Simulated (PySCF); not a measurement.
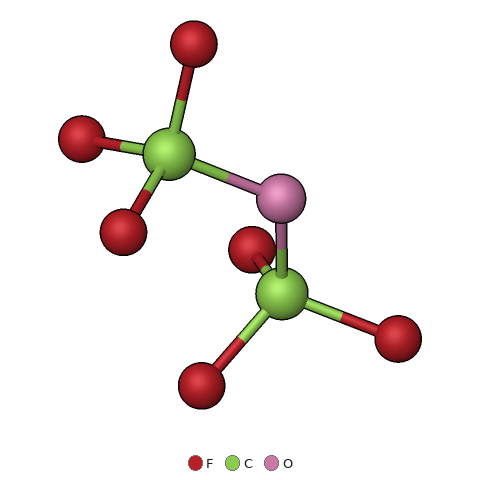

Structure of C₂F₆O (CF3OCF3), SMILES FC(F)(F)OC(F)(F)F.

Vertical TDDFT excitations, ωB97X-D/def2-SVPD (IEF-PCM methanol), PySCF 2.14.0, at a PBE0-D3(BJ)/def2-SVP geometry (no frequency check).

Question: Predict the low-lying singlet excitations and the spectrum.

Answer: The lowest singlet lies at 11.43 eV (108 nm, f = 0.011); the brightest of the first 6 is S2 at 12.36 eV (100 nm), f = 0.025, mainly HOMO−1 → LUMO (86 %). No singlet lies below 3.1 eV (beyond 400 nm), so at this level no vertical transition falls in the visible.


```
state  E (eV)  λ (nm)      f        main character
   S1   11.43     108  0.011    HOMO → LUMO (92 %)
   S2   12.36     100  0.025  HOMO−1 → LUMO (86 %)
   S3   12.55      99  0.001  HOMO → LUMO+1 (66 %)
   S4   12.57      99  0.002  HOMO → LUMO+2 (40 %)
   S5   12.66      98  0.000  HOMO−3 → LUMO (65 %)
   S6   12.69      98  0.000  HOMO−2 → LUMO (39 %)
```

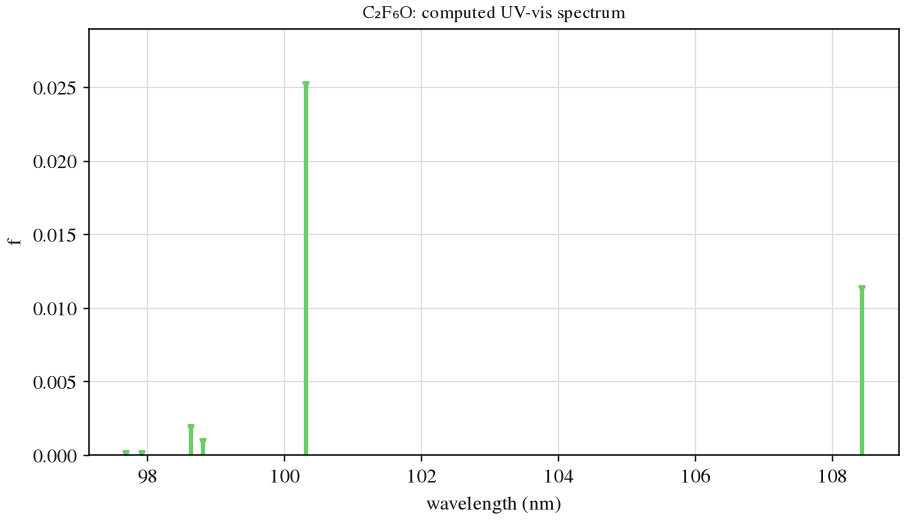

Only the first 6 singlet excitations are included.

Caveats: core orbitals are frozen in the response.

The TDDFT wB97X-D/def2-SVPD run behind this (9 atoms in its input) took 24 s of wall time on one thread of Intel Xeon 6975P-C, with a peak memory of 0.93 GiB. The host was shared with other jobs.
